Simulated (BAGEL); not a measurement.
# SiNH4F (SMILES N[SiH2]F): HF/STO-3G (density fitting with qzvpp-jkfit)

What is the vertical singlet–triplet gap of SiNH4F at HF/STO-3G (density fitting with qzvpp-jkfit)? 

The calculation is run with BAGEL 1.2.2.

### 1 Starting point

The species is SiNH4F (7 atoms), meant as a singlet with charge 0. As SMILES, `N[SiH2]F`. The coordinates come from a PBE0-D4/def2-TZVP relaxation. This is one conformer, not always the lowest.

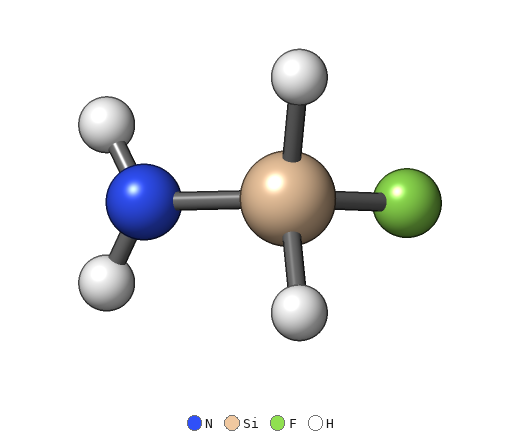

The structure, seen from a chosen angle (nitrogen blue, silicon light orange, fluorine green, hydrogen white).

### 2 A single-point energy at HF/STO-3G (density fitting with qzvpp-jkfit)

Input file job.json:

```json
{ "bagel" : [

{
  "title" : "molecule",
  "basis" : "sto-3g",
  "df_basis" : "qzvpp-jkfit",
  "angstrom" : "true",
  "geometry" : [
    { "atom" : "N", "xyz" : [      -0.761500,       0.339000,      -0.625200 ] },
    { "atom" : "Si", "xyz" : [       0.531100,      -0.115700,       0.373400 ] },
    { "atom" : "F", "xyz" : [       0.515100,      -1.653900,       0.829800 ] },
    { "atom" : "H", "xyz" : [      -0.786600,       0.105100,      -1.603600 ] },
    { "atom" : "H", "xyz" : [      -1.682200,       0.513500,      -0.258400 ] },
    { "atom" : "H", "xyz" : [       0.455900,       0.676200,       1.620700 ] },
    { "atom" : "H", "xyz" : [       1.789400,       0.068000,      -0.382300 ] }
  ]
},

{
  "title" : "hf"
},

{
  "title" : "print",
  "file" : "orbitals.molden",
  "orbitals" : "true"
}

]}
```

The run is started by

```sh
$ BAGEL_NUM_THREADS=1 BAGEL job.json > job.out
```

The program printed:

```text
* using 1 threads per process

  ===============================================================
  ===============================================================

  *** Geometry ***

  { "atom" : "N", "xyz" : [     -1.439026,      0.640617,     -1.181457 ] },
  { "atom" : "Si", "xyz" : [      1.003634,     -0.218641,      0.705624 ] },
  { "atom" : "F", "xyz" : [      0.973398,     -3.125418,      1.568095 ] },
  { "atom" : "H", "xyz" : [     -1.486459,      0.198610,     -3.030365 ] },
  { "atom" : "H", "xyz" : [     -3.178897,      0.970374,     -0.488305 ] },
  { "atom" : "H", "xyz" : [      0.861526,      1.277833,      3.062679 ] },
  { "atom" : "H", "xyz" : [      3.381476,      0.128501,     -0.722442 ] },

  Number of auxiliary basis functions:      354

  Since a DF basis is specified, we compute 2- and 3-index integrals:
    o Being stored without compression. Storage requirement is 0.001 GB

  Number of basis functions:       23
  Number of electrons      :       34

    * METHOD: MOLECULE                             0.08

  *** RHF ***

  === Nuclear Repulsion ===
   118.5879466640

      * DIIS with orbital gradients will be used.

  === RHF iteration (sto-3g) ===
      0       -439.67208905          0.01626827           0.01
      1       -439.72942310          0.00279642           0.01
      2       -439.73154076          0.00084144           0.01
      3       -439.73182934          0.00015835           0.01
      4       -439.73183832          0.00003801           0.01
      5       -439.73183892          0.00000354           0.01
      6       -439.73183893          0.00000102           0.01
      7       -439.73183893          0.00000031           0.01
      8       -439.73183893          0.00000006           0.01
      9       -439.73183893          0.00000001           0.01
     10       -439.73183893          0.00000000           0.01
    * SCF iteration converged.

    * Permanent dipole moment:
           (    0.201240,    -0.211256,     0.198203) a.u.

    * METHOD: HF                                   0.13

    * METHOD: PRINT                                0.00

  ===============================================================
```

Wall time 0.34 s (1 thread of Arm Neoverse V1, shared host); peak memory 0.082 GiB.

### 3 The triplet, same level

Input file input.json:

```json
{ "bagel" : [

{
  "title" : "molecule",
  "basis" : "sto-3g",
  "df_basis" : "qzvpp-jkfit",
  "angstrom" : "true",
  "geometry" : [
    { "atom" : "N", "xyz" : [      -0.761500,       0.339000,      -0.625200 ] },
    { "atom" : "Si", "xyz" : [       0.531100,      -0.115700,       0.373400 ] },
    { "atom" : "F", "xyz" : [       0.515100,      -1.653900,       0.829800 ] },
    { "atom" : "H", "xyz" : [      -0.786600,       0.105100,      -1.603600 ] },
    { "atom" : "H", "xyz" : [      -1.682200,       0.513500,      -0.258400 ] },
    { "atom" : "H", "xyz" : [       0.455900,       0.676200,       1.620700 ] },
    { "atom" : "H", "xyz" : [       1.789400,       0.068000,      -0.382300 ] }
  ]
},

{
  "title" : "uhf",
  "charge" : 0,
  "nopen" : 2
},

{
  "title" : "print",
  "file" : "orbitals.molden",
  "orbitals" : "true"
}

]}
```

The run is started by

```sh
$ BAGEL_NUM_THREADS=1 BAGEL input.json > input.out
```

The program printed:

```text
* using 1 threads per process

  ===============================================================
  ===============================================================

  *** Geometry ***

  { "atom" : "N", "xyz" : [     -1.439026,      0.640617,     -1.181457 ] },
  { "atom" : "Si", "xyz" : [      1.003634,     -0.218641,      0.705624 ] },
  { "atom" : "F", "xyz" : [      0.973398,     -3.125418,      1.568095 ] },
  { "atom" : "H", "xyz" : [     -1.486459,      0.198610,     -3.030365 ] },
  { "atom" : "H", "xyz" : [     -3.178897,      0.970374,     -0.488305 ] },
  { "atom" : "H", "xyz" : [      0.861526,      1.277833,      3.062679 ] },
  { "atom" : "H", "xyz" : [      3.381476,      0.128501,     -0.722442 ] },

  Number of auxiliary basis functions:      354

  Since a DF basis is specified, we compute 2- and 3-index integrals:
    o Being stored without compression. Storage requirement is 0.001 GB

  Number of basis functions:       23
  Number of electrons      :       34

    * METHOD: MOLECULE                             0.08

  *** Open-shell HF ***

  === Nuclear Repulsion ===
   118.5879466640

      * DIIS with orbital gradients will be used.

  === UHF iteration (sto-3g) ===
      0       -439.24332180          0.02931715           0.01
      1       -439.33867425          0.01171466           0.01
      2       -439.35662675          0.00298295           0.01
      3       -439.36208505          0.00197257           0.01
      4       -439.36597928          0.00063086           0.01
      5       -439.36669663          0.00031518           0.01
      6       -439.36691524          0.00014876           0.01
      7       -439.36699399          0.00009357           0.01
      8       -439.36701613          0.00004730           0.01
      9       -439.36701776          0.00002716           0.01
     10       -439.36701875          0.00001164           0.01
     11       -439.36701889          0.00000450           0.01
     12       -439.36701890          0.00000124           0.01
     13       -439.36701890          0.00000060           0.01
     14       -439.36701890          0.00000026           0.01
     15       -439.36701890          0.00000008           0.01
     16       -439.36701890          0.00000005           0.01
     17       -439.36701890          0.00000003           0.01
     18       -439.36701890          0.00000001           0.01
     19       -439.36701890          0.00000000           0.01
    * SCF iteration converged.

    * S^2 (UHF) is 2.0046

    * Permanent dipole moment:
           (    0.945408,    -0.684237,     0.837317) a.u.

    * METHOD: UHF                                  0.31

    * METHOD: PRINT                                0.00

  ===============================================================
```

It took 0.52 s on 1 thread of Arm Neoverse V1, shared host; peak memory 0.082 GiB.

### 4 What came out

At HF/STO-3G (density fitting with qzvpp-jkfit):

| quantity | value |
| --- | --- |
| singlet: total energy | -439.73184 Eh |
| singlet: dipole moment | 0.90 D |
| singlet: HOMO energy | -8.61 eV |
| singlet: LUMO energy | 13.60 eV |
| singlet: HOMO–LUMO gap | 22.21 eV |
| triplet: total energy | -439.36702 Eh |
| triplet: dipole moment | 3.65 D |
| triplet: ⟨S²⟩ | 2.005 |
| vertical energy of the triplet above the singlet | 9.927 eV |

What this shows: At this shape the triplet lies 9.93 eV (229 kcal/mol) above the singlet. In a minimal basis such a difference can be off by several eV, whatever the method.
